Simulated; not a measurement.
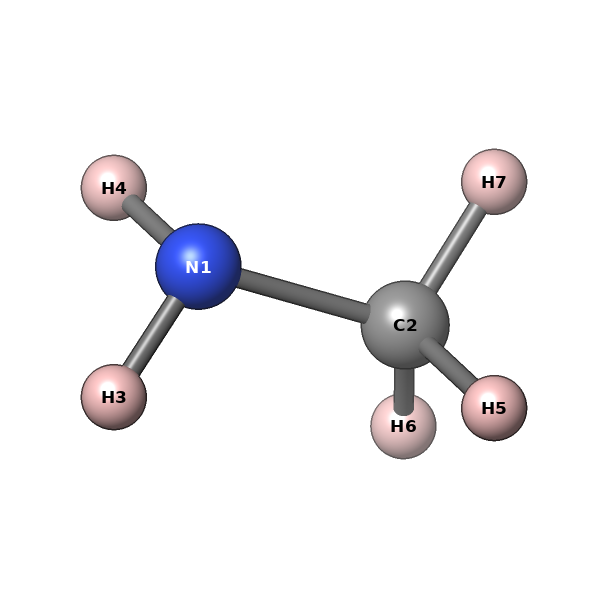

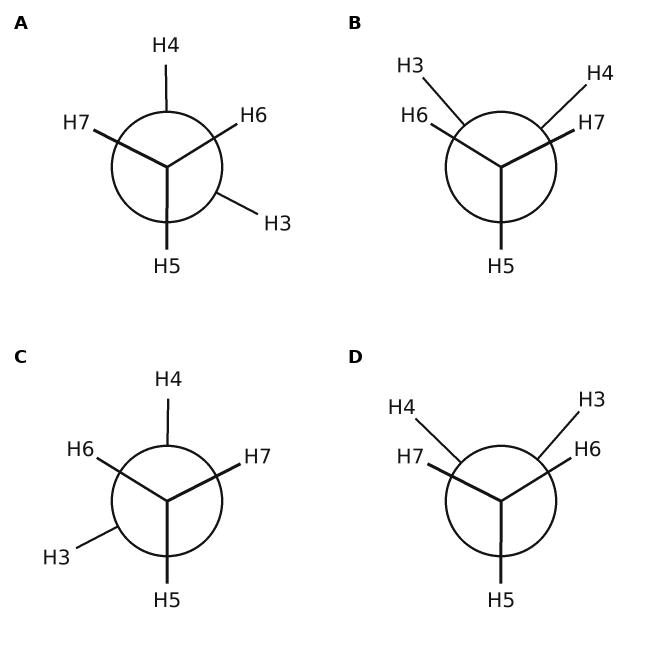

Depth is shown by fading: the farther an atom, the more it takes the colour of the background. Bonds that would overlap in a projection are set slightly apart. Computed geometry: PBE0-D4/def2-TZVP optimisation.

Which Newman projection shows the view along C2–N1, with C2 in front?

A. The torsion angle H5–C2–N1–H3 is −63°, synclinal (gauche).

The PBE0-D4/def2-TZVP relaxation behind this (7 atoms in its input) took 3.2 s (wall time) on 4 threads of Arm Neoverse V1. The host was shared, so the time is rough. The program was a development build.
